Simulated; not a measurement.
**C5H11Cl (SMILES CCC(C)(C)Cl): density, localisation and related maps**

```xyz
17

C    -2.4052    0.7221    1.0555
C    -0.9924    1.2268    0.7491
C    -0.3987    0.8462   -0.6193
C     1.0086    1.4260   -0.7744
C    -0.4097   -0.6594   -0.8857
Cl   -1.4462    1.6416   -1.9435
H    -2.4532   -0.3717    1.0879
H    -3.1212    1.0729    0.3060
H    -2.7305    1.0936    2.0334
H    -0.2951    0.8379    1.5063
H    -0.9656    2.3194    0.8377
H     1.0086    2.5094   -0.6222
H     1.4136    1.2157   -1.7686
H     1.6739    0.9726   -0.0282
H     0.0411   -0.8845   -1.8567
H     0.1745   -1.1698   -0.1086
H    -1.4237   -1.0662   -0.8772
```

Geometry: B3LYP/6-31G*.

The calculation used isolated molecule in a Gaussian basis; Kohn-Sham density functional theory, functional PBE0.

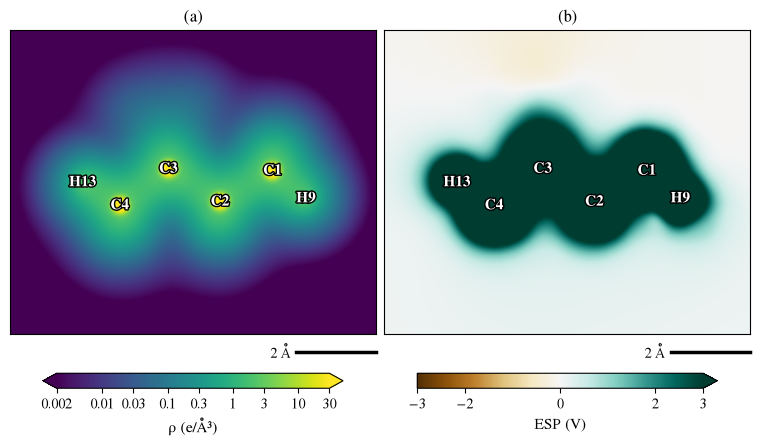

Figure 1. (a) total electron density; (b) molecular electrostatic potential on the plane of atoms C1, C2 and C3.

Q: What does the map show?

A: The plane passes through C and H nuclei. C–C (1.53 Å): ρ at the midpoint is about 1.6 e/Å³. C–H (1.10 Å): ρ is about 1.9 e/Å³ halfway. In this plane, outside the dense part of the molecule, the potential is most negative (−0.4 V) near H17, which lies off the plane.

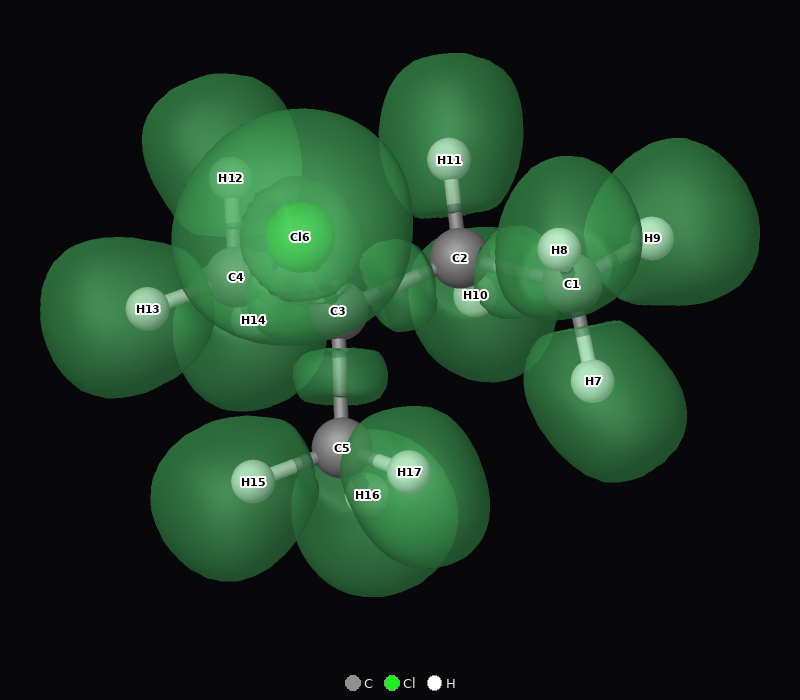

Figure 2. Isosurface of the ELF at 0.75 (green), seen at a tilt. Only the valence region is drawn (cores and ρ < 0.01 e/Å³ removed).

Q: Identify the bonds, lone pairs and shells in this picture.

A: The surface consists of four regions between bonded C–C atoms (shared pairs), eleven regions around hydrogen nuclei and one region on Cl in which the atom's valence shell and bonds are merged. Profiles from the grid: C–C (1.53 Å): the ELF peaks at about 0.95 between the atoms: localised, covalent bonding. C–Cl (1.87 Å): the ELF peaks at about 0.85 between the atoms; a shared electron pair.

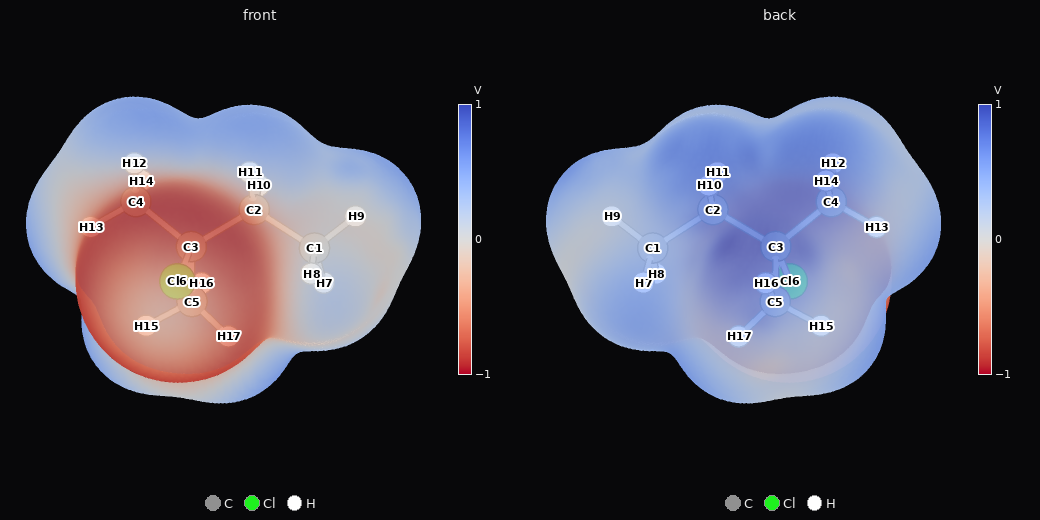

Figure 3. The molecular electrostatic potential painted on the density surface at 0.001 e/bohr³, seen from the front and from behind; the colour scale runs from red (negative) to blue (positive).

Q: Describe the electrostatic potential map.

A: The most negative region (about −0.8 V) lies over Cl6, the most positive (about +0.7 V) over H10, H14 and H16.

Q: What dipole moment does the calculation give?

A: Its dipole moment is 2.44 D.

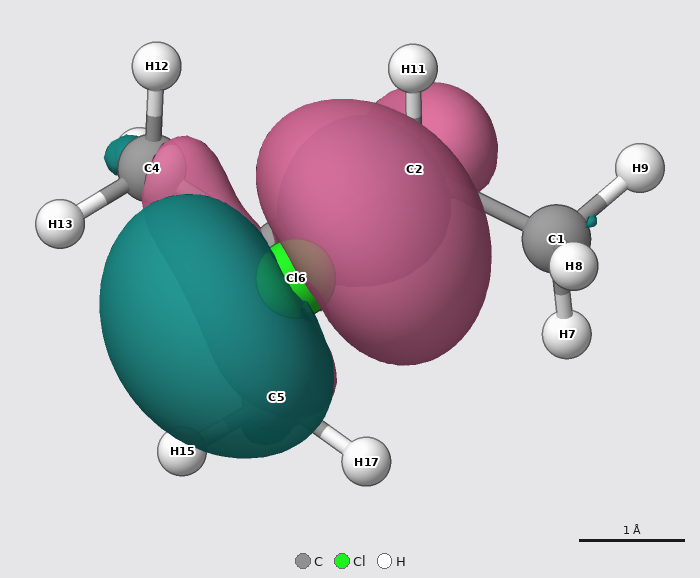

Figure 4. The HOMO−1 at ±0.08 Å⁻³ᐟ² (teal and pink are the two phases), seen across its widest extent.

Q: What is the character of this orbital?

A: Its weight (Hirshfeld) is mainly on Cl6 (about 80 %) and C3 (about 5 %); largely a lone pair of Cl6. Its energy is −8.26 eV.

The run behind this (17 atoms in its input) took 12 s on 2 threads of Arm Neoverse V2. Command: `dft run input.yaml --threads 2 --pin off --max-ram 4350MiB --events-out events.jsonl --progress --plain --runs-dir runs`. The host was shared with other jobs. The program was a development build.
